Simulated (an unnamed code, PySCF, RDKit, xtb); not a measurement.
# Which structure has the formula C3H3LiSi?, part 3 of 3

Task: start from the formula C3H3LiSi, draw up candidate structures, narrow them down in stages, and characterise the one that lies lowest at 298.15 K.

xtb, the unnamed code and PySCF; isolated molecules. The steps go on from the part before.

### 14 Frequencies after a tight-binding relaxation (GFN2-xTB)

The input, start.xyz:

```xyz
8
c945
C      0.087127     0.700552    -0.918207
C     -0.966170     0.373371    -0.037879
C      1.340759     0.125760    -0.919174
Li    -0.226531    -1.415614    -0.604700
Si    -2.229964    -0.149921     0.925611
H      2.083848     0.368879    -1.683231
H     -0.131040     1.398777    -1.746223
H      1.691009    -0.451895    -0.048838
```

On the command line:

```console
$ xtb start.xyz --gfn 2 --ohess tight
```

The log of the run, shortened:

```text
[...]
         ::                     SUMMARY                     ::
         :::::::::::::::::::::::::::::::::::::::::::::::::::::
         :: total energy              -9.801800922954 Eh    ::
         :: gradient norm              0.000234461671 Eh/a0 ::
         :: HOMO-LUMO gap              2.021805448111 eV    ::
         ::.................................................::
         :: SCC energy                -9.975604861675 Eh    ::
         :: -> isotropic ES            0.026874059944 Eh    ::
         :: -> anisotropic ES          0.011493424175 Eh    ::
         :: -> anisotropic XC         -0.004038166938 Eh    ::
         :: -> dispersion             -0.005003179680 Eh    ::
         :: repulsion energy           0.173803938721 Eh    ::
         :: add. restraining           0.000000000000 Eh    ::
         :: total charge               0.000000000000 e     ::
         :::::::::::::::::::::::::::::::::::::::::::::::::::::
[...]
          | TOTAL ENERGY               -9.801800922880 Eh   |
          | TOTAL ENTHALPY             -9.748106904874 Eh   |
          | TOTAL FREE ENERGY          -9.785575067628 Eh   |
          | GRADIENT NORM               0.000234463646 Eh/α |
[...]
```

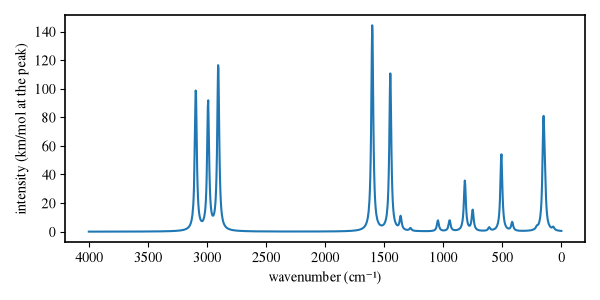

Harmonic infrared spectrum, unscaled, lines broadened by 10 cm⁻¹.

### 15 Electronic excitations (TD-PBE0/def2-SVPD)

An in-house driver calls PySCF's response routines at TD-PBE0/def2-SVPD; it has no typed input.

The log of the run:

```text
coarse grid: 7816 points
cycle   1  E = -412.4420487635  dE =  4.787e-01  |g| = 6.167e-01  |ddm| = 4.127e+00
cycle   2  E = -411.8136234891  dE =  6.284e-01  |g| = 1.390e+00  |ddm| = 3.451e+00
cycle   3  E = -412.5494990035  dE = -7.359e-01  |g| = 1.714e-01  |ddm| = 2.491e+00
cycle   4  E = -412.5603601827  dE = -1.086e-02  |g| = 7.283e-02  |ddm| = 6.807e-01
cycle   5  E = -412.5619541688  dE = -1.594e-03  |g| = 2.500e-02  |ddm| = 1.797e-01
cycle   6  E = -412.5621188750  dE = -1.647e-04  |g| = 4.781e-03  |ddm| = 3.629e-02
cycle   7  E = -412.5621258148  dE = -6.940e-06  |g| = 2.979e-03  |ddm| = 1.358e-02
final grid: 72520 points
cycle   8  E = -412.6078363088  dE = -4.019e-05  |g| = 1.053e-02  |ddm| = 1.007e-01
cycle   9  E = -412.6077190708  dE =  1.172e-04  |g| = 2.087e-02  |ddm| = 5.180e-02
cycle  10  E = -412.6078679605  dE = -1.489e-04  |g| = 3.201e-03  |ddm| = 3.706e-02
cycle  11  E = -412.6078711154  dE = -3.155e-06  |g| = 7.764e-04  |ddm| = 4.856e-03
cycle  12  E = -412.6078713138  dE = -1.985e-07  |g| = 1.160e-04  |ddm| = 1.844e-03
cycle  13  E = -412.6078713188  dE = -4.971e-09  |g| = 4.762e-05  |ddm| = 2.961e-04
cycle  14  E = -412.6078713195  dE = -7.212e-10  |g| = 1.543e-05  |ddm| = 1.033e-04
converged SCF energy = -412.6078713195

Static polarisability (au): isotropic 92.254, principal 62.495 74.005 140.261

Singlet excitations
state   eV       nm        f      main configurations
  1   2.6278    471.8   0.01425   H->L 0.77, H-1->L 0.19
  2   3.2697    379.2   0.05850   H-1->L 0.65, H->L 0.15, H->L+1 0.13
  3   4.0228    308.2   0.02417   H->L+1 0.64, H->L+2 0.26
  4   4.1292    300.3   0.05921   H->L+2 0.42, H-1->L+2 0.36, H->L+1 0.10
  5   4.2405    292.4   0.00994   H-1->L+1 0.82, H->L+2 0.08
  6   4.3187    287.1   0.03127   H-2->L 0.94
  7   4.9127    252.4   0.02957   H->L+3 0.75, H-1->L+2 0.09
  8   5.1127    242.5   0.20409   H->L+4 0.30, H-1->L+2 0.24, H->L+3 0.12

Triplet excitations (Tamm-Dancoff, eV): 2.0596 2.4824 3.0002
```

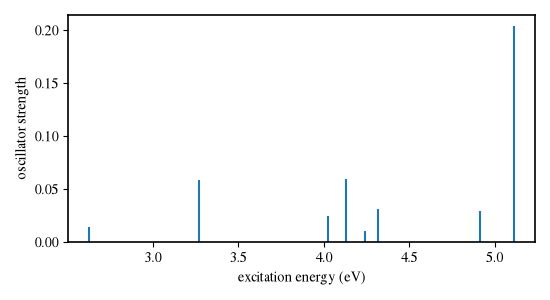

Vertical excitations as sticks.

The roots found:

| excited state | energy (eV) | strength |
| --- | --- | --- |
| 1 | 2.628 | 0.0143 |
| 2 | 3.270 | 0.0585 |
| 3 | 4.023 | 0.0242 |
| 4 | 4.129 | 0.0592 |
| 5 | 4.240 | 0.0099 |
| 6 | 4.319 | 0.0313 |
| 7 | 4.913 | 0.0296 |
| 8 | 5.113 | 0.2041 |

### 16 NMR shieldings (GIAO PBE0/pcSseg-1)

An in-house driver calls PySCF's response routines at GIAO PBE0/pcSseg-1; it has no typed input.

The log of the run:

```text
coarse grid: 7816 points
cycle   1  E = -412.6146040202  dE =  5.110e-01  |g| = 6.286e-01  |ddm| = 2.746e+00
cycle   2  E = -412.0024816241  dE =  6.121e-01  |g| = 1.389e+00  |ddm| = 1.988e+00
cycle   3  E = -412.7220598961  dE = -7.196e-01  |g| = 1.821e-01  |ddm| = 1.662e+00
cycle   4  E = -412.7340704305  dE = -1.201e-02  |g| = 7.077e-02  |ddm| = 3.737e-01
cycle   5  E = -412.7353939201  dE = -1.323e-03  |g| = 2.480e-02  |ddm| = 9.414e-02
cycle   6  E = -412.7355513903  dE = -1.575e-04  |g| = 5.015e-03  |ddm| = 2.249e-02
cycle   7  E = -412.7355594535  dE = -8.063e-06  |g| = 2.419e-03  |ddm| = 7.920e-03
final grid: 72520 points
cycle   8  E = -412.7510004749  dE = -4.815e-05  |g| = 1.018e-02  |ddm| = 2.646e-02
cycle   9  E = -412.7508942095  dE =  1.063e-04  |g| = 2.022e-02  |ddm| = 2.804e-02
cycle  10  E = -412.7510284309  dE = -1.342e-04  |g| = 3.275e-03  |ddm| = 2.250e-02
cycle  11  E = -412.7510314696  dE = -3.039e-06  |g| = 9.016e-04  |ddm| = 3.587e-03
cycle  12  E = -412.7510317127  dE = -2.431e-07  |g| = 1.420e-04  |ddm| = 1.128e-03
cycle  13  E = -412.7510317189  dE = -6.190e-09  |g| = 6.361e-05  |ddm| = 2.108e-04
cycle  14  E = -412.7510317200  dE = -1.140e-09  |g| = 1.748e-05  |ddm| = 7.580e-05
cycle  15  E = -412.7510317201  dE = -1.121e-10  |g| = 2.669e-06  |ddm| = 2.589e-05
converged SCF energy = -412.7510317201

GIAO shielding tensors (ppm)
atom      isotropic    diamagn.    paramagn.     s11        s22        s33       span
  0 C       32.396     255.320    -222.924    -79.712     27.745    149.156    228.868
  1 C       21.214     260.184    -238.970   -126.147   -101.815    291.603    417.750
  2 C       82.021     256.520    -174.499    -24.213    126.880    143.396    167.609
  3 Li      86.130     102.232     -16.102     78.968     83.977     95.445     16.476
  4 Si     230.735     882.536    -651.801     48.318    167.781    476.105    427.788
  5 H       26.674      29.441      -2.767     24.628     24.927     30.467      5.840
  6 H       24.046      28.647      -4.600     21.540     23.886     26.713      5.172
  7 H       26.336      31.164      -4.828     22.432     26.055     30.520      8.088
```

Isotropic shieldings (absolute, not shifts):

| atoms | shielding (ppm) |
| --- | --- |
| C1 | 32.4 |
| C2 | 21.2 |
| C3 | 82.0 |
| Li4 | 86.1 |
| Si5 | 230.7 |
| H6 | 26.67 |
| H7 | 24.05 |
| H8 | 26.34 |

### 17 The cation at the same geometry (PBE0/def2-TZVPD)

The input, input.yaml:

```yaml
crystal:
  periodic: [false, false, false]
  atoms:
    - symbol: C
      position_ang: [0.087127, 0.700552, -0.918207]
    - symbol: C
      position_ang: [-0.966170, 0.373371, -0.037879]
    - symbol: C
      position_ang: [1.340759, 0.125760, -0.919174]
    - symbol: Li
      position_ang: [-0.226531, -1.415614, -0.604700]
    - symbol: Si
      position_ang: [-2.229964, -0.149921, 0.925611]
    - symbol: H
      position_ang: [2.083848, 0.368879, -1.683231]
    - symbol: H
      position_ang: [-0.131040, 1.398777, -1.746223]
    - symbol: H
      position_ang: [1.691009, -0.451895, -0.048838]
basis:
  gaussian:
    orbitals: def2-TZVPD
total_charge: 1
magnetization:
  spin_polarized: true
  initial_magnetization: 1
hamiltonian:
  xc: pbe0
```

On the command line:

```console
$ dft run input.yaml --threads 2 --pin off --max-ram 4350MiB --events-out events.jsonl --progress --plain --runs-dir runs
```

The log of the run, shortened:

```text
Warning: RAYON_NUM_THREADS=2 ignored (pool sized by the plan → 2); use --threads N
[... 2 set-up lines as earlier in the session ...]
[...]
1136 factors; their error is unknown
[...]
mean field -11226.31803310 eV, -412.5595782448 hartree, gradient 2.0e-5 eV, S^2 0.778206; 4 other end points of the search recorded, 0 dependent functions left out
reference -11226.31806555 eV, -412.5595794375 hartree; 19, 18 occupied and 179, 180 virtual orbitals, 1136 factors
Total energy: -11226.31806555 eV, -412.5595794375 hartree
```

Wall time 17 s (2 threads of Arm Neoverse V2, shared host); peak memory 0.73 GiB.

Difference from the parent: 7.38 eV.

### 18 The anion at the same geometry (PBE0/def2-TZVPD)

The input, input.yaml:

```yaml
crystal:
  periodic: [false, false, false]
  atoms:
    - {symbol: C, position_ang: [0.087127, 0.700552, -0.918207]}
    - {symbol: C, position_ang: [-0.966170, 0.373371, -0.037879]}
    - {symbol: C, position_ang: [1.340759, 0.125760, -0.919174]}
    - {symbol: Li, position_ang: [-0.226531, -1.415614, -0.604700]}
    - {symbol: Si, position_ang: [-2.229964, -0.149921, 0.925611]}
    - {symbol: H, position_ang: [2.083848, 0.368879, -1.683231]}
    - {symbol: H, position_ang: [-0.131040, 1.398777, -1.746223]}
    - {symbol: H, position_ang: [1.691009, -0.451895, -0.048838]}
basis:
  gaussian:
    orbitals: def2-TZVPD
total_charge: -1
magnetization:
  spin_polarized: true
  initial_magnetization: 1
hamiltonian:
  xc: {name: PBE0}
scf:
  lower_state_search: off
```

On the command line:

```console
$ dft run input.yaml --threads 2 --pin off --max-ram 4350MiB --events-out events.jsonl --progress --plain --runs-dir runs
```

The log of the run, shortened:

```text
Warning: RAYON_NUM_THREADS=2 ignored (pool sized by the plan → 2); use --threads N
[... 2 set-up lines as earlier in the session ...]
[...]
1136 factors; their error is unknown
[...]
mean field -11234.28043047 eV, -412.8521909512 hartree, gradient 6.9e-6 eV, S^2 0.756629; 0 other end points of the search recorded, 0 dependent functions left out
reference -11234.28048640 eV, -412.8521930065 hartree; 20, 19 occupied and 178, 179 virtual orbitals, 1136 factors
Total energy: -11234.28048640 eV, -412.8521930065 hartree
Checks for a lower state left out: stability, starts, cluster_reference, orbital_swaps, neighbouring_geometries, increment
```

Wall time 5.1 s (2 threads of Arm Neoverse V2, shared host).

Parent less the species with the added electron: 0.58 eV.

### 19 The triplet at the same geometry (PBE0/def2-TZVPD)

input.yaml, as its differences from that of step 18:

```diff
@@ -12,11 +12,4 @@
 basis:
-  gaussian:
-    orbitals: def2-TZVPD
-total_charge: -1
-magnetization:
-  spin_polarized: true
-  initial_magnetization: 1
-hamiltonian:
-  xc: {name: PBE0}
-scf:
-  lower_state_search: off
+  gaussian: {orbitals: def2-TZVPD}
+magnetization: {spin_polarized: true, initial_magnetization: 2}
+hamiltonian: {xc: pbe0}
```

On the command line:

```console
$ dft run input.yaml --threads 2 --pin off --max-ram 4350MiB --events-out events.jsonl --progress --plain --runs-dir runs
```

The log of the run, shortened:

```text
Warning: RAYON_NUM_THREADS=2 ignored (pool sized by the plan → 2); use --threads N
[... 2 set-up lines as earlier in the session ...]
[...]
1136 factors; their error is unknown
[...]
mean field -11231.73253756 eV, -412.7585576137 hartree, gradient 1.8e-5 eV, S^2 2.020437; 4 other end points of the search recorded, 0 dependent functions left out
reference -11231.73258695 eV, -412.7585594286 hartree; 20, 18 occupied and 178, 180 virtual orbitals, 1136 factors
Total energy: -11231.73258695 eV, -412.7585594286 hartree
```

Run time: 12 s. Hardware: 2 threads of Arm Neoverse V2, shared host; peak memory 0.54 GiB.

It lies 1.97 eV above the singlet.

### 20 Stability of the closed-shell solution (PBE0/def2-SVP)

The input, calc.py:

```python
from pyscf import gto, dft

system = gto.M(
    atom=[
    ('C', (0.087127, 0.700552, -0.918207)),
    ('C', (-0.966170, 0.373371, -0.037879)),
    ('C', (1.340759, 0.125760, -0.919174)),
    ('Li', (-0.226531, -1.415614, -0.604700)),
    ('Si', (-2.229964, -0.149921, 0.925611)),
    ('H', (2.083848, 0.368879, -1.683231)),
    ('H', (-0.131040, 1.398777, -1.746223)),
    ('H', (1.691009, -0.451895, -0.048838)),
],
    basis='def2-svp',
    spin=0,
    max_memory=3100,
    charge=0,
    verbose=3,
)

mf = dft.RKS(system, xc='pbe0')
mf = mf.density_fit(auxbasis='def2-universal-jkfit')
mf.grids.level = 3
mf.max_cycle = 100
mf.kernel()
if not mf.converged:
    mf = mf.newton().run(mf.mo_coeff, mf.mo_occ)

e_final = mf.e_tot
print(f'total energy: {e_final:.8f} hartree')
mo_i, mo_e, stable_i, stable_e = mf.stability(internal=True, external=True, return_status=True)
print('stable: internal', stable_i, 'external', stable_e)
```

On the command line:

```console
$ OMP_NUM_THREADS=2 python calc.py
```

The log of the run:

```text
converged SCF energy = -412.600243081794
total energy: -412.60024308 hartree
<class 'pyscf.df.df_jk.DFRKS'> wavefunction is stable in the internal stability analysis
<class 'pyscf.df.df_jk.DFRKS'> wavefunction is stable in the real -> complex stability analysis
<class 'pyscf.df.df_jk.DFRKS'> wavefunction is stable in the RHF/RKS -> UHF/UKS stability analysis
stable: internal True external True
```

### 21 Results

The summary covers parts 1 to 3.

| quantity | value |
| --- | --- |
| lowest structure found | [CH2]1[CH]2[C]3[Si][Li]132 ‡, singlet, C1 |
| next finalist | [CH]12[CH]3[Si]4[CH]1[Li]234 ‡, singlet, 2.0 kcal/mol higher in G |
| share at equilibrium, among the finalists | 96.9 % |
| funnel | 68 starts, 51 minima at GFN2-xTB, 19 screening runs, 4 rescued, 6 relaxed, 3 ranked |
| harmonic wavenumbers, lowest and highest (r2SCAN-D4/def2-SVP) | 167 and 3227 cm⁻¹ |
| rotational constants, same geometry | 0.5775, 0.08746, 0.07985 cm⁻¹ |
| dipole moment (PBE0/def2-TZVPD) | 4.90 D |
| HOMO energy (PBE0/def2-TZVPD) | -5.64 eV |
| LUMO energy (PBE0/def2-TZVPD) | -1.78 eV |
| HOMO–LUMO gap (PBE0/def2-TZVPD) | 3.86 eV |
| lowest excitation (TD-PBE0/def2-SVPD) | 2.63 eV (f = 0.014) |
| strongest of the states computed, same level | 5.11 eV (f = 0.204) |
| lowest triplet excitation, same level, Tamm-Dancoff | 2.06 eV |
| vertical ionisation energy | 7.38 eV |
| vertical electron affinity | 0.58 eV |
| vertical triplet less singlet | +1.97 eV |

In words: The lowest structure found is `[CH2]1[CH]2[C]3[Si][Li]132` ‡. It came from a random start; the drawn patterns missed it. The margin, 2.0 kcal/mol, is modest. HF/def2-TZVP already puts its bonding pattern lowest among the structures in one piece; r2SCAN-D4/def2-SVP, relaxed and MP2/def2-TZVP favour the singlet [CH]12[CH]3[Si]4[CH]1[Li]234 ‡. 10 minima inside the window were never screened. Lowest found is not proven lowest: the search is finite, and each finalist counts with one conformer. Patterns outside the rules of the enumeration were met only by chance. Bonds to the alkali or alkaline-earth atom are largely ionic, and its place along soft bends is ill-defined.

‡ marks the bonded skeleton alone, with all bonds drawn single: no Lewis structure was assigned that passes a check against the bond lengths.
